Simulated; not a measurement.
Geometry relaxation, with input and output: MgO2

System: MgO2 (I4/mcm, 6 atoms in the cell).
Method: DFT r2SCAN, scalar-relativistic, plane waves, PAW, no spin polarisation.

The structure was built on a prototype by a generator; it need not be a known phase. Figures and captions count atoms from 1; the log counts them from 0 in places.

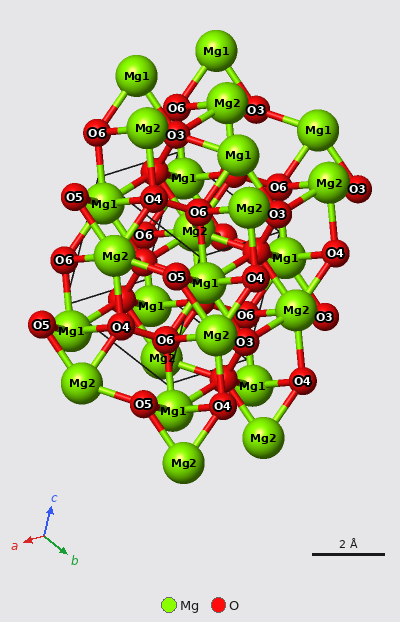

**Figure 1.** The starting structure (ball-and-stick view of the cell of the calculation, repeated 2 × 2 × 2, seen at an oblique angle; atoms are numbered from 1 in the order of the input). Near neighbours in the crystal (not all of them lie inside the picture): Mg has 8 O at 1.98 Å; O has 4 Mg at 1.98 Å and 1 O at 1.40 Å.

Summary:

- outcome: converged
- space group (tolerance 0.01 Å): I4/mcm (140)
- electrons treated: 44
- free energy: −6123.5701 eV
- Fermi energy: 16.676 eV
- gap on the k-point mesh: 4.65 eV
- pressure: 93.60 GPa
- final volume: 37.86 Å³
- largest force (length of the vector) at the end: 0.008 eV/Å
- final cell: a = 3.687 Å, b = 3.687 Å, c = 3.687 Å, α = 114.28°, β = 114.28°, γ = 100.24°
- hardware: 2 threads of Intel Xeon @ 2.50GHz (Skylake/Cascade Lake), 189 GiB of memory available, shared host
- wall time: 13 s (CPU time 24 s)
- peak memory: 0.47 GiB

Remarks:

The cell was relaxed to the target pressure of the input; what is minimised is then the enthalpy E + pV.

Input:
```yaml
crystal:
  lattice:
    - [-2.0008843493, 2.0008843493, 2.3643984454]
    - [2.0008843493, -2.0008843493, 2.3643984454]
    - [2.0008843493, 2.0008843493, -2.3643984454]
  atoms:
    - { symbol: Mg, position: [0.25, 0.25, 0.0] }
    - { symbol: Mg, position: [0.75, 0.75, 0.0] }
    - { symbol: O, position: [0.1236170697, 0.6236170697, 0.7472341395] }
    - { symbol: O, position: [0.6236170697, 0.8763829303, 0.5] }
    - { symbol: O, position: [0.8763829303, 0.3763829303, 0.2527658605] }
    - { symbol: O, position: [0.3763829303, 0.1236170697, 0.5] }
basis:
  ecutwfc: 500
kpoints:
  mp_grid: { grid: [8, 8, 8] }
hamiltonian:
  xc: r2scan
scf:
  occupations: { method: gaussian, width: 0.1 }
output:
  forces: true
  stress: true
  eigenvalues: true
relax:
  adjacent_minimum: "off"
  f_tol: 0.05
  max_steps: 60
  cell: { stress_tol: 0.935, p_target: 93.5 }
```

Command:
```bash
dft run input.yaml --threads 2 --pin off --max-ram 5120MiB --backend cpu --events-out ev --progress --plain --runs-dir out
```

Log:
```
Engine: dft, x86_64-unknown-linux-gnu
Pseudopotentials: kind: paw
Pseudopotential: Mg, paw, valence charge 10, recommended cutoff 500 eV (meta_gga), Mg.paw
Pseudopotential: O, paw, valence charge 6, recommended cutoff 500 eV (meta_gga), O.paw
Functional definition: r2SCAN
  parameter k0 = 0.174
  parameter k1 = 0.065
  parameter a1 = 4.9479
  exchange = r2scan_x(k0 = k0, k1 = k1, a1 = a1)
  correlation = r2scan_c
Crystal: 6 atoms, lattice volume = 37.864 Å³
Basis set: ecut = 500 eV, 977 PW (Γ), exchange–correlation on 108×108×108 points (64 copies of the dense FFT grid, shifted against one another)
Bands: 28, of which v1, the nominal top of the filled ones, is band 22 counted from 1 (21 counted from 0)
Symmetry: 16 space group operations
Space group: I4/mcm (ITA 140), of the structure as read, at distance tolerance 3.4e-5 Å
k-points: 59 of 512
Non-local potential: Mg, projectors of the file, l = 0: 3, l = 1: 2, l = 2: 1
Non-local potential: O, projectors of the file, l = 0: 2, l = 1: 2, l = 2: 1
PAW form: soft (Blöchl's): semilocal exchange-correlation on the pseudo side does not see the compensation charge
PAW frozen core: Mg, regenerated for the run's functional (the file was generated under x = pbe(κ = 0.804, μ = 0.2195149727645171), c = pbe(β = 0.06672455060314922))
PAW frozen core: O, regenerated for the run's functional (the file was generated under x = pbe(κ = 0.804, μ = 0.2195149727645171), c = pbe(β = 0.06672455060314922))
PAW one-centre angular grid: Mg, 302 points (default); XC on 224 Gauss nodes
PAW one-centre angular grid: O, 302 points (default); XC on 160 Gauss nodes
Initial density: superposition of atomic densities (neutral atoms: chi_scale 0, normalization atom), corrected by the library's trained network
Initial wavefunctions: pseudopotential atomic-orbital guess
Functional: x = r2scan, c = r2scan; τ floored in thin density (d = 2e-4 eV/Å³)
SCF iter   1: F=—  HF=-6123.255875 eV  |F-HF|=—  |Δ(HF+E_count)|=         —  Δρ=1.35e-2  dr2=2.33e-2  dr2_τ=4.93e-1  ethr=1.77e-3  ⟨swp⟩=5.5  Hψ=7630  notcnv=0
preconditioner: auto → none  [insulator: Δε(μ)=4.528 eV  Ē_g=20.695 eV  σ=0.100 eV  W_gap=1.00  n_scr=14 (ndim 8)  ℏωp=31.9 eV  f_vac=0.000  D(μ)=0.00/eV (n_scr^D=0)  ε∞_Penn≈3.4]
SCF iter   2: F=—  HF=-6123.568148 eV  |F-HF|=—  |Δ(HF+E_count)|=   3.12e-1  Δρ=6.36e-3  dr2=7.48e-3  dr2_τ=8.48e-4  ethr=5.30e-5  ⟨swp⟩=2.0  Hψ=3684  notcnv=0  defer=92
SCF iter   3: F=—  HF=-6123.569569 eV  |F-HF|=—  |Δ(HF+E_count)|=   1.42e-3  Δρ=2.93e-3  dr2=9.04e-4  dr2_τ=2.28e-4  ethr=1.70e-5  ⟨swp⟩=2.0  Hψ=2218  notcnv=0  defer=92
SCF iter   4: F=—  HF=-6123.570133 eV  |F-HF|=—  |Δ(HF+E_count)|=   5.65e-4  Δρ=3.78e-4  dr2=1.42e-5  dr2_τ=4.97e-6  ethr=2.06e-6  ⟨swp⟩=2.4  Hψ=2236  notcnv=0  defer=92
SCF iter   5: F=—  HF=-6123.570149 eV  |F-HF|=—  |Δ(HF+E_count)|=   1.60e-5  Δρ=6.12e-5  dr2=6.31e-7  dr2_τ=8.78e-8  ethr=3.22e-8  ⟨swp⟩=2.0  Hψ=2821  notcnv=0  defer=92
SCF iter   6: F=-6123.570150 eV  HF=-6123.570150 eV  |F-HF|=7.19e-11  |Δ(HF+E_count)|=   2.42e-7  Δρ=1.04e-5  dr2=1.85e-8  dr2_τ=3.39e-9  ethr=2.27e-10  ⟨swp⟩=9.7  Hψ=7987  notcnv=0
SCF 1 converged in 6 iterations: F = -6123.570150 eV  dr2 = 1.85e-8
  greatest PAW one-centre occupation: 1.000 electrons in one spin orbital (limit 2), on the Mg atom at site 1 (counted from 0), in its partial waves of l = 0
relax step   1: F+E_penalty+E_count = -6123.57014962 eV  Δ(F+E_penalty+E_count) = +0.000e0 eV  max|allowed force component| = 5.742e-3 eV/Å  Δτ_max = 0.0000 Å  P = +93.598 GPa  Ω = 37.864 Å³  (6 SCF iters, dr2 threshold 1.00e-7 eV, accepted)
Initial density: handed on by an earlier stage of this run
Initial wavefunctions: pseudopotential atomic-orbital guess (no wavefunctions were taken with the density)
iter 1 solved again at ethr=3.02e-8 eV; its pass at ethr=3.10e-3 eV (dr2=1.33e-5 eV) is discarded
SCF iter   1: F=—  HF=-6123.570149 eV  |F-HF|=—  |Δ(HF+E_count)|=         —  Δρ=1.04e-5  dr2=1.87e-8  dr2_τ=3.33e-9  ethr=3.02e-8  ⟨swp⟩=3.3  Hψ=12074  notcnv=0
preconditioner: auto → none  [insulator: Δε(μ)=4.652 eV  Ē_g=20.704 eV  σ=0.100 eV  W_gap=1.00  n_scr=14 (ndim 8)  ℏωp=31.9 eV  f_vac=0.000  D(μ)=0.00/eV (n_scr^D=0)  ε∞_Penn≈3.4]
SCF iter   2: F=-6123.570150 eV  HF=-6123.570150 eV  |F-HF|=2.88e-9  |Δ(HF+E_count)|=   2.51e-7  Δρ=4.13e-6  dr2=1.71e-9  dr2_τ=5.75e-10  ethr=4.25e-11  ⟨swp⟩=7.1  Hψ=7495  notcnv=0
SCF 2 converged in 2 iterations: F = -6123.570150 eV  dr2 = 1.71e-9
relax step   2: F+E_penalty+E_count = -6123.57014963 eV  Δ(F+E_penalty+E_count) = -6.972e-9 eV  max|allowed force component| = 5.788e-3 eV/Å  Δτ_max = 0.0000 Å  P = +93.598 GPa  Ω = 37.864 Å³  stress off target by 2.19e-1 GPa  SCF on the basis re-selected at this cell (its energy is not comparable with the rows above)  (2 SCF iters)
```

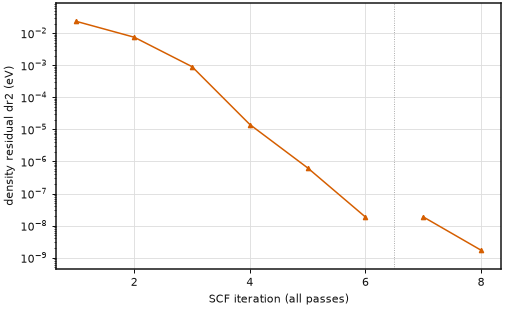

**Figure 2.** Convergence of the self-consistent field: density residual dr2 against the SCF iteration. The dotted lines part the SCF passes of the relaxation: geometry steps, rejected trials and re-solves on a re-selected basis. The passes take 6 and 2 iterations.

```
basis re-selected at this cell: Δ(F+E_penalty+E_count) = -6.972e-9 eV, ΔP = +0.000 GPa vs the last step (what re-selecting the basis moved, of the pressure what is left beyond the Pulay correction that the steps carried, after the strain that the cell walked since its last selection, with what the two solves' SCF thresholds leave and, on support functions, any second-order correction that the steps lacked; it is no measure of the basis error at this ecutwfc). This SCF's stress stands 2.19e-1 GPa from its target on what of the cell is left free (relax.cell.stress_tol is 9.35e-1 GPa) and its largest allowed force component is 5.79e-3 eV/Å (relax.f_tol is 5.00e-2 eV/Å): within both
SCF converged after 2 iterations
Free energy (F): -6123.570150 eV
Harris-Foulkes:  -6123.570150 eV  (|F-HF|=2.88e-9)
Internal energy: -6123.570150 eV  (E = F + TS)
E sigma→0 (E₀):  -6123.570150 eV
Fermi energy:    16.676171 eV
--- Per-component energies (eV) ---
  E_band       = -464.326951
  E_kinetic    = 893.921276
  E_local      = -3216.651262  (includes V_loc(G=0)·N_el)
  E_nonlocal   = 384.959896
  E_hartree    = 1093.753393
  E_xc         = -359.243327
  E_vxc        = -517.045445  (∫ρ·V_xc dr)
  E_paw        = -1231.396970  (= ΣΔE_a)
  E_vpaw       = -229.167499  (= ΣTr[D̂ρ^β])
  E_aug_tail   = 0.004176  (compensation charges beyond the density's cutoff)
  E_vtau       = 32.144718  (kinetic-family band-sum trace: ∫τ·v_τ [+ j·A + Jᵃ·Aᵃ] dr)
  E_ewald      = -3688.737152
  E_core_change = -0.180180  (= ΣΔE_core)
  E_smearing   = -0.000000  (= −TS)
  E_closure    = -0.000000  (closes the sum)
  Σ components = -6123.570150   (vs F -6123.570150, Δ=0.00e0)
--- Forces (eV/Å), atoms counted from 1 ---
  atom   1  Mg     0.00000000     0.00000000     0.00000000
  atom   2  Mg     0.00000000     0.00000000     0.00000000
  atom   3  O      0.00578823     0.00578823     0.00000000
  atom   4  O     -0.00578823     0.00578823    -0.00000000
  atom   5  O     -0.00578823    -0.00578823     0.00000000
  atom   6  O      0.00578823    -0.00578823    -0.00000000
  max |Σ_I F_I| component: 2.60e-18 eV/Å
--- Stress (GPa, compression-positive) ---
       93.719403      -0.000000       0.000000
       -0.000000      93.719403       0.000000
        0.000000       0.000000      93.356472
  P = ⅓ Tr σ = 93.5984 GPa (935.984 kbar)
--- Band table (eV; the first three rows and the last of 59) ---
  k-point 0: bands = ["-62.4733", "-62.4145", "-27.8357", "-27.5618", "-27.5618", "-27.5502", "-27.5502", "-27.4901", "-12.4616", "-9.2411", "-3.1293", "-3.1293", "5.4020", "5.4543", "6.4870", "6.9260", "6.9260", "8.8341", "9.4107", "10.4782", "10.4782", "13.8189", "20.4827", "20.4827", "23.6565", "27.0184", "28.8042", "29.4946"]
  k-point 1: bands = ["-62.4724", "-62.4153", "-27.8393", "-27.5667", "-27.5635", "-27.5512", "-27.5486", "-27.4889", "-12.3058", "-9.4074", "-3.1557", "-3.1168", "4.3459", "5.5010", "6.2129", "6.8508", "8.3553", "9.2941", "9.4385", "10.3775", "10.9026", "13.4851", "19.7952", "20.4512", "23.9713", "27.0006", "28.3097", "29.3646"]
  k-point 2: bands = ["-62.4701", "-62.4173", "-27.8481", "-27.6064", "-27.5677", "-27.5450", "-27.5257", "-27.4861", "-11.8901", "-9.7631", "-3.4366", "-3.2188", "4.0004", "5.6749", "5.6893", "6.8526", "9.4864", "9.5529", "10.1405", "10.3031", "11.7402", "12.6767", "19.0036", "20.3656", "24.6657", "26.6710", "27.9510", "29.2870"]
  k-point 58: bands = ["-62.4608", "-62.4255", "-27.8937", "-27.6374", "-27.6374", "-27.4969", "-27.4969", "-27.4750", "-10.9724", "-10.2211", "-3.7467", "-3.7467", "3.4046", "6.3977", "6.4845", "7.2347", "7.2347", "7.3092", "10.0013", "12.6595", "12.6595", "14.3517", "20.2266", "20.2266", "27.6996", "28.4622", "28.5489", "28.7833"]
--- Relaxed structure (1 steps of the walk, 1 accepted, 1 SCFs on fresh bases) ---
  F+E_penalty+E_count = -6123.57014963 eV   max|allowed force component| = 5.788e-3 eV/Å   (the final SCF, on the basis selected at the relaxed cell)
  cell:  # Å, volume = 37.8638 Å³
    - [-2.0008843493, 2.0008843493, 2.3643984454]
    - [2.0008843493, -2.0008843493, 2.3643984454]
    - [2.0008843493, 2.0008843493, -2.3643984454]
  atoms:
    - { symbol: Mg, position: [0.24999999999999994, 0.24999999999999994, 0.0] }
    - { symbol: Mg, position: [0.7499999999999999, 0.7499999999999999, 0.0] }
    - { symbol: O, position: [0.12361706972499999, 0.623617069725, 0.74723413945] }
    - { symbol: O, position: [0.6236170697249999, 0.8763829302749999, 0.49999999999999994] }
    - { symbol: O, position: [0.8763829302749999, 0.3763829302749999, 0.25276586055] }
    - { symbol: O, position: [0.37638293027499997, 0.12361706972499996, 0.49999999999999994] }
```

Trajectory as extended XYZ (Å, eV, eV/Å), 2 frames, from step=1 to step=2:
```
6
Lattice="-2.0009 2.0009 2.3644 2.0009 -2.0009 2.3644 2.0009 2.0009 -2.3644" Properties=species:S:1:pos:R:3:forces:R:3 step=1 energy=-6123.57015 pressure_GPa=93.60
Mg    0.0000    0.0000    1.1822    0.0000   0.0000   0.0000
Mg    0.0000    0.0000    3.5466    0.0000   0.0000   0.0000
O     2.4956    0.4947    0.0000    0.0057   0.0057   0.0000
O     1.5062    0.4947    2.3644   -0.0057   0.0057   0.0000
O    -0.4947    1.5062    2.3644   -0.0057  -0.0057   0.0000
O     0.4947    1.5062    0.0000    0.0057  -0.0057   0.0000
6
Lattice="-2.0009 2.0009 2.3644 2.0009 -2.0009 2.3644 2.0009 2.0009 -2.3644" Properties=species:S:1:pos:R:3:forces:R:3 step=2 energy=-6123.57015 pressure_GPa=93.60
Mg    0.0000    0.0000    1.1822    0.0000   0.0000   0.0000
Mg    0.0000    0.0000    3.5466    0.0000   0.0000   0.0000
O     2.4956    0.4947    0.0000    0.0058   0.0058   0.0000
O     1.5062    0.4947    2.3644   -0.0058   0.0058   0.0000
O    -0.4947    1.5062    2.3644   -0.0058  -0.0058   0.0000
O     0.4947    1.5062    0.0000    0.0058  -0.0058   0.0000
```
